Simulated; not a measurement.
# Layer-resolved density of states of puckered PbS bilayer

The density of states of puckered PbS bilayer, projected onto the atoms of each layer (PBE-D3(BJ), 18 × 18 k-points in the plane). Symbols along the top name the layers, the dashed line is the valence edge. The brightest or darkest 1 % of values share one colour.

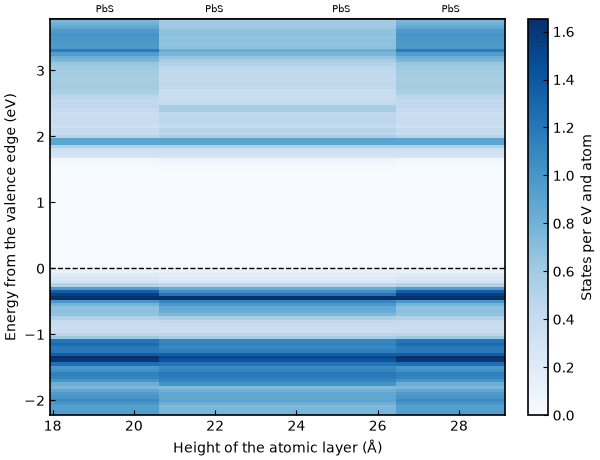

On this mesh of k-points the gap is 1.40 eV, and no layer has states in it. Spin–orbit coupling is left out. The sheet is a model: the run doesn't tell whether it can be made.

Unless a measurement is named, the values are calculated.

The run (SCF, bands and DOS, PBE-D3(BJ), PbS, 8 atoms, k-mesh 18×18×1, cutoff 420 eV) took 3.7 min on 4 threads of Arm Neoverse V2, shared host.
